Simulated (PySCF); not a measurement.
## Geometry relaxation of NH$_{5}$F$_{2}$

NH$_{5}$F$_{2}$, SMILES N.F.F, computed with PBE0-D3(BJ)/def2-TZVPD geometry optimisation, gas phase (PySCF 2.14.0).

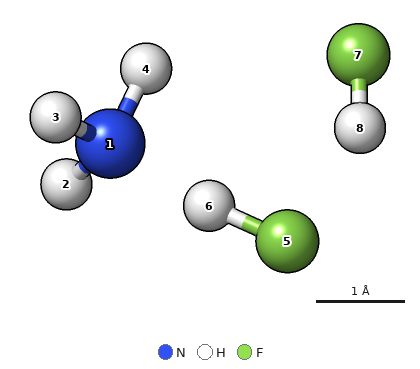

Fig. 1: The structure as given in the input (ball-and-stick view, seen at a tilt; atoms are numbered from 1 in the order of the input). Bond lengths as drawn: F–H 0.94 to 1.03 Å and H–N 0.98 to 1.04 Å.

Results in brief

```tsv
quantity	value
outcome	converged
total energy	−257.346442 hartree
dipole moment	4.99 D
point group	C1
hardware	1 CPU thread, shared host
wall time	63 s
peak memory	0.58 GiB
```

Input
```
{"job": {"xc": "PBE0", "basis": "def2-TZVPD", "d3": "d3bj", "grid": 2, "kind": "geom", "shake": 0.01}, "charge": 0, "multiplicity": 1, "parts": [{"atoms": "0-3", "charge": 0, "multiplicity": 1}, {"atoms": "4-5", "charge": 0, "multiplicity": 1}, {"atoms": "6-7", "charge": 0, "multiplicity": 1}]}
N     -0.301336    -0.285308     0.251150
H      0.591220    -0.685464     0.195253
H     -0.682640    -0.083577    -0.697780
H     -0.224308     0.621049     0.748348
F     -1.905975    -1.442610     1.695458
H     -1.244279    -1.025863     1.032221
F     -1.582400     0.808346     2.770659
H     -1.898709    -0.067982     2.628653
```

The first line tells a small driver script what to run in PySCF; the rest is the geometry in Å.

Launched with:
```bash
OMP_NUM_THREADS=1 python <driver script> task.json out
```

Output
```
step   0  E = -257.34336107  max force = 0.037269
step   1  E = -257.34582916  max force = 0.005316
step   2  E = -257.34565691  max force = 0.005614
step   3  E = -257.34631482  max force = 0.001971
step   4  E = -257.34624025  max force = 0.003348
step   5  E = -257.34641028  max force = 0.000719
step   6  E = -257.34639173  max force = 0.001182
step   7  E = -257.34643627  max force = 0.000251
step   8  E = -257.34643791  max force = 0.000689
step   9  E = -257.34644157  max force = 0.000170
optimisation converged
```

Trajectory as extended XYZ (Å, eV, eV/Å), 10 frames, from step=0 to step=9
```
8
Properties=species:S:1:pos:R:3:forces:R:3 step=0 energy=-7002.66954
N    -0.3013   -0.2853    0.2511   -1.9164   1.8310  -0.5509
H     0.5912   -0.6855    0.1953    1.4384  -0.6651  -0.2846
H    -0.6826   -0.0836   -0.6978    0.6389  -0.3085   1.0220
H    -0.2243    0.6210    0.7483   -0.0948  -0.7723  -0.3459
F    -1.9060   -1.4426    1.6955   -0.1233  -0.0299   0.0714
H    -1.2443   -1.0259    1.0322   -0.0150  -0.0987   0.1644
F    -1.5824    0.8084    2.7707   -0.0370   0.1981   0.1895
H    -1.8987   -0.0680    2.6286    0.1093  -0.1547  -0.2660
8
Properties=species:S:1:pos:R:3:forces:R:3 step=1 energy=-7002.73670
N    -0.2637   -0.2339    0.2618    0.1433  -0.2734   0.1797
H     0.5820   -0.7606    0.0823    0.0459  -0.0175   0.0136
H    -0.5385    0.2097   -0.5990   -0.1518   0.1242  -0.2177
H    -0.0483    0.4884    0.9386    0.0355   0.1312   0.0599
F    -2.0320   -1.3846    1.5702    0.1723   0.1373  -0.0687
H    -1.3081   -1.0236    0.9560   -0.1817   0.0178   0.0145
F    -1.6018    0.6972    2.9876    0.0245  -0.0811  -0.1866
H    -1.8639   -0.0849    2.5194   -0.0880  -0.0386   0.2052
8
Properties=species:S:1:pos:R:3:forces:R:3 step=2 energy=-7002.73201
N    -0.2405   -0.2454    0.2756   -0.0744   0.0921  -0.2469
H     0.6102   -0.7612    0.0866   -0.0194  -0.0244   0.0036
H    -0.5501    0.1867   -0.5886    0.0925   0.0084   0.0337
H    -0.0282    0.4943    0.9392   -0.0483  -0.0287   0.0175
F    -2.0076   -1.3522    1.5849   -0.2887  -0.2144  -0.0789
H    -1.3363   -0.9922    0.9191    0.2400   0.0661   0.2845
F    -1.5796    0.6935    2.9208   -0.0187   0.1183   0.1358
H    -1.9123   -0.1304    2.5938    0.1170  -0.0173  -0.1494
8
Properties=species:S:1:pos:R:3:forces:R:3 step=3 energy=-7002.74991
N    -0.2427   -0.2425    0.2592   -0.0507   0.0949   0.0625
H     0.6080   -0.7618    0.0789   -0.0220   0.0002  -0.0006
H    -0.5433    0.1952   -0.6053    0.0293  -0.0434   0.0636
H    -0.0363    0.4927    0.9311    0.0210  -0.0015  -0.0620
F    -2.0354   -1.3726    1.5627    0.0181   0.0512   0.0317
H    -1.3158   -0.9837    0.9666   -0.0086  -0.1013  -0.0679
F    -1.5848    0.6983    2.9281   -0.0050  -0.0285   0.0284
H    -1.8970   -0.1278    2.5857    0.0179   0.0285  -0.0558
8
Properties=species:S:1:pos:R:3:forces:R:3 step=4 energy=-7002.74788
N    -0.2537   -0.2278    0.2703    0.0757  -0.1626   0.0169
H     0.5900   -0.7592    0.0922    0.0312   0.0331  -0.0089
H    -0.5453    0.2007   -0.5984   -0.0455   0.0130  -0.0474
H    -0.0333    0.5126    0.9290   -0.0193   0.0118   0.0310
F    -2.0404   -1.3636    1.5690    0.0798  -0.0532  -0.0532
H    -1.3082   -1.0247    0.9569   -0.1134   0.1722   0.0548
F    -1.5906    0.6928    2.9551    0.0277   0.0171  -0.0218
H    -1.8798   -0.1119    2.5474   -0.0362  -0.0315   0.0287
8
Properties=species:S:1:pos:R:3:forces:R:3 step=5 energy=-7002.75251
N    -0.2487   -0.2375    0.2714   -0.0051   0.0024  -0.0137
H     0.5999   -0.7596    0.0907    0.0064  -0.0101   0.0090
H    -0.5470    0.1904   -0.5966   -0.0090   0.0043  -0.0200
H    -0.0344    0.5057    0.9297    0.0018   0.0096   0.0105
F    -2.0337   -1.3731    1.5678   -0.0153   0.0301  -0.0044
H    -1.3196   -0.9982    0.9568    0.0276  -0.0077   0.0127
F    -1.5867    0.6923    2.9499    0.0097  -0.0018  -0.0310
H    -1.8850   -0.1145    2.5528   -0.0161  -0.0269   0.0370
8
Properties=species:S:1:pos:R:3:forces:R:3 step=6 energy=-7002.75201
N    -0.2470   -0.2386    0.2664    0.0076   0.0408   0.0106
H     0.6031   -0.7602    0.0901   -0.0022   0.0065  -0.0038
H    -0.5465    0.1880   -0.6034    0.0104  -0.0321   0.0370
H    -0.0370    0.5057    0.9262   -0.0013  -0.0084  -0.0233
F    -2.0385   -1.3619    1.5635   -0.0315  -0.0500   0.0439
H    -1.3115   -0.9923    0.9651   -0.0034   0.0158  -0.0533
F    -1.5807    0.6921    2.9291    0.0027   0.0137   0.0495
H    -1.8957   -0.1294    2.5777    0.0178   0.0137  -0.0608
8
Properties=species:S:1:pos:R:3:forces:R:3 step=7 energy=-7002.75322
N    -0.2466   -0.2368    0.2691   -0.0129  -0.0018   0.0076
H     0.6032   -0.7589    0.0928   -0.0003   0.0016   0.0034
H    -0.5463    0.1862   -0.6012    0.0017  -0.0070   0.0012
H    -0.0357    0.5092    0.9259   -0.0008   0.0016  -0.0039
F    -2.0384   -1.3670    1.5661    0.0025   0.0018  -0.0037
H    -1.3169   -0.9954    0.9613    0.0026   0.0021  -0.0032
F    -1.5820    0.6913    2.9392    0.0042   0.0021   0.0083
H    -1.8901   -0.1229    2.5651    0.0029  -0.0005  -0.0098
8
Properties=species:S:1:pos:R:3:forces:R:3 step=8 energy=-7002.75326
N    -0.2502   -0.2382    0.2717    0.0232   0.0109  -0.0141
H     0.6006   -0.7595    0.0978    0.0013  -0.0026   0.0053
H    -0.5481    0.1816   -0.6007   -0.0055  -0.0030  -0.0061
H    -0.0399    0.5106    0.9253   -0.0024   0.0052   0.0032
F    -2.0374   -1.3661    1.5642   -0.0354  -0.0132   0.0294
H    -1.3152   -0.9943    0.9601    0.0154   0.0087  -0.0180
F    -1.5809    0.6902    2.9426    0.0054   0.0024  -0.0013
H    -1.8879   -0.1211    2.5610   -0.0021  -0.0085   0.0016
8
Properties=species:S:1:pos:R:3:forces:R:3 step=9 energy=-7002.75336
N    -0.2489   -0.2373    0.2710    0.0019   0.0009  -0.0040
H     0.6026   -0.7585    0.1004    0.0002   0.0002   0.0040
H    -0.5470    0.1788   -0.6031    0.0003  -0.0031  -0.0025
H    -0.0411    0.5136    0.9231   -0.0028   0.0018  -0.0007
F    -2.0395   -1.3655    1.5652   -0.0087  -0.0008   0.0042
H    -1.3168   -0.9943    0.9606    0.0056   0.0035  -0.0041
F    -1.5792    0.6892    2.9425    0.0046   0.0022  -0.0009
H    -1.8874   -0.1218    2.5610   -0.0011  -0.0049   0.0039
```

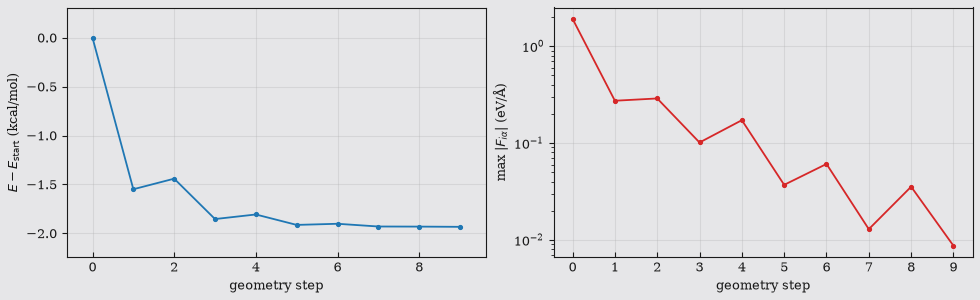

Fig. 2: Progress of the relaxation, step by step (steps are counted from 0).

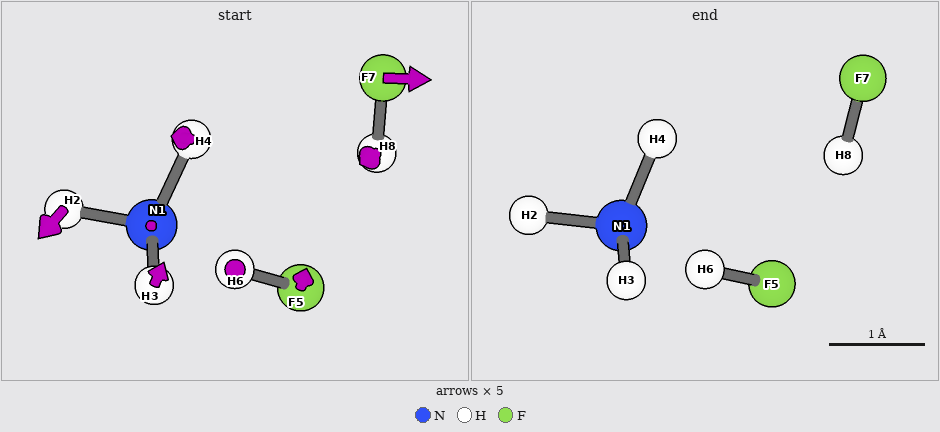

Fig. 3: Before (left) and after (right) the relaxation, at one scale (ball-and-stick view, seen at a tilt). The pink arrows give the displacements, magnified 5 times. F7 moves most after the best rigid fit: 0.10 Å. Largest moves by element: F 0.10 Å, H 0.10 Å, N 0.02 Å. Distances before and after: N1–H2 0.980 → 1.013 Å, N1–H3 1.042 → 1.013 Å, N1–H4 1.037 → 1.016 Å, F5–H6 1.025 → 1.013 Å. Among the angles that change: H2–N1–H3 111.1° → 108.3°. Over 9 geometry steps the energy falls by 1.93 kcal/mol. The largest force component goes from 1.9 to 0.0087 eV/Å. (Atoms are counted from 1 in the order of the input.)

Hardware used: one thread of Arm Neoverse V1. The machine was shared with other jobs.
